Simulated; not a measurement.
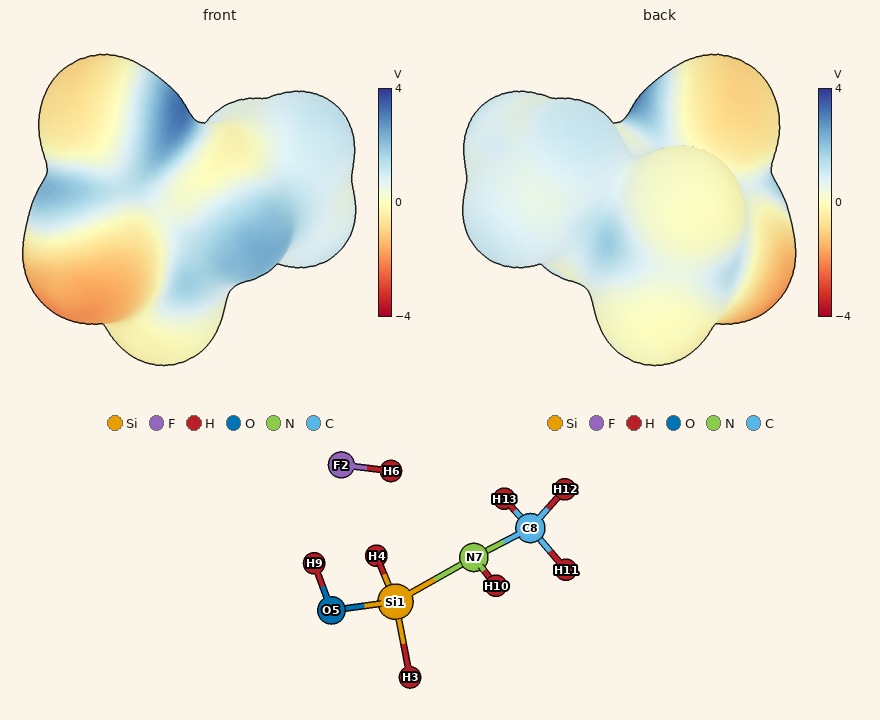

Figure. CH₇NOSi···HF. The molecular electrostatic potential painted on the density surface at 0.004 e/bohr³, seen from the front and from behind; red is negative and blue positive. The bare structure is drawn below in the same view.

Not at a stationary point (largest force 1.6 eV/Å).

Computed with an electronic-structure code, UKS B3LYP/6-31G*.

```json
{"atom": "Si", "x (Å)": "-1.0580", "y (Å)": "-0.6644", "z (Å)": "-0.0618"}
{"atom": "F", "x (Å)": "0.4881", "y (Å)": "-0.4273", "z (Å)": "2.4888"}
{"atom": "H", "x (Å)": "-1.8728", "y (Å)": "-1.0894", "z (Å)": "-1.2316"}
{"atom": "H", "x (Å)": "-1.7144", "y (Å)": "0.4866", "z (Å)": "0.6127"}
{"atom": "O", "x (Å)": "-0.9006", "y (Å)": "-2.0351", "z (Å)": "0.8483"}
{"atom": "H", "x (Å)": "0.9804", "y (Å)": "-0.1742", "z (Å)": "1.7494"}
{"atom": "N", "x (Å)": "0.5565", "y (Å)": "-0.0265", "z (Å)": "-0.5134"}
{"atom": "C", "x (Å)": "0.6928", "y (Å)": "1.3376", "z (Å)": "-1.0381"}
{"atom": "H", "x (Å)": "-0.4534", "y (Å)": "-1.8554", "z (Å)": "1.6917"}
{"atom": "H", "x (Å)": "1.0968", "y (Å)": "-0.6909", "z (Å)": "-1.0625"}
{"atom": "H", "x (Å)": "0.3618", "y (Å)": "1.4516", "z (Å)": "-2.0815"}
{"atom": "H", "x (Å)": "1.7353", "y (Å)": "1.6728", "z (Å)": "-0.9752"}
{"atom": "H", "x (Å)": "0.0878", "y (Å)": "2.0145", "z (Å)": "-0.4270"}
```

**Where is the surface potential most negative and most positive?**

The most negative region (about −1.9 V) lies over O5, the most positive (about +3.1 V) over H6. O5 is a likely acceptor of a hydrogen bond.

Cost: the B3LYP/6-31G* relaxation behind this (13 atoms in its input) needed 43 s (wall time) on 4 threads of Arm Neoverse N1, with a peak memory of 0.29 GiB. Command: `dft run input.yaml --threads 4 --pin off --max-ram 5120MiB --backend cpu --events-out ev --progress --plain --runs-dir out`. The host was shared, so the time is rough. The program was a development build.
